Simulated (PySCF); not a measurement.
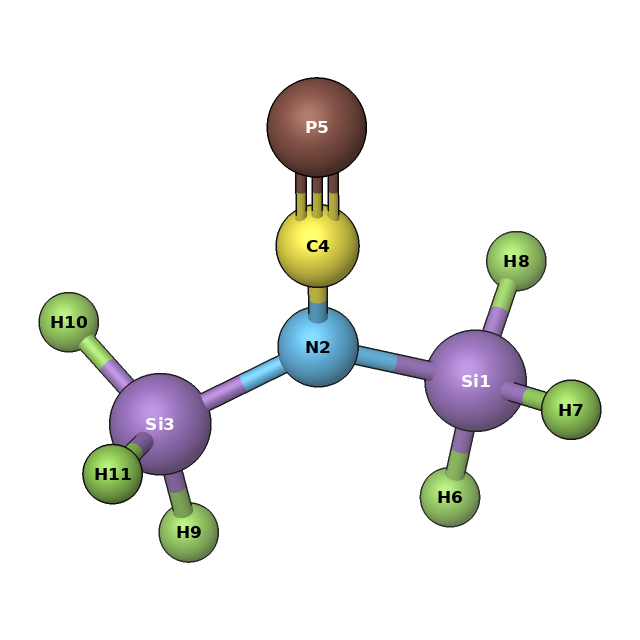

Computed geometry: GFN2-xTB optimisation. No frequency run is at hand to confirm it as a minimum. Method: B3LYP/pcJ-1 indirect spin-spin coupling, non-relativistic, gas phase (PySCF 2.14.0). Isotopes: 13C, 1H, 15N, 31P, 29Si.

Give the spin–spin coupling constants of these pairs, with the number of bonds between them: N2/Si3, Si3/H11, C4/P5, Si1/Si3, N2/H9, Si3/C4, Si1/H11, Si3/H6.

```tsv
pair	bonds apart	J (Hz)
N2, Si3	1	9.4
Si3, H11	1	−243.7
C4, P5	1	42.9
Si1, Si3	2	6.3
N2, H9	2	−5.8
Si3, C4	2	3.3
Si1, H11	3	−2.5
Si3, H6	3	−2.3
```

The geometry is semi-empirical. Around P, Si such bond lengths and angles can be off by a tenth of an ångström or more and by several degrees, and values that hang on the shape move with them.

Timing: the B3LYP/pcJ-1 indirect spin-spin coupling run behind this (11 atoms in its input) needed 40 s on one thread of Arm Neoverse V1, with a peak memory of 0.87 GiB. The host was shared with other jobs, which can slow a run.
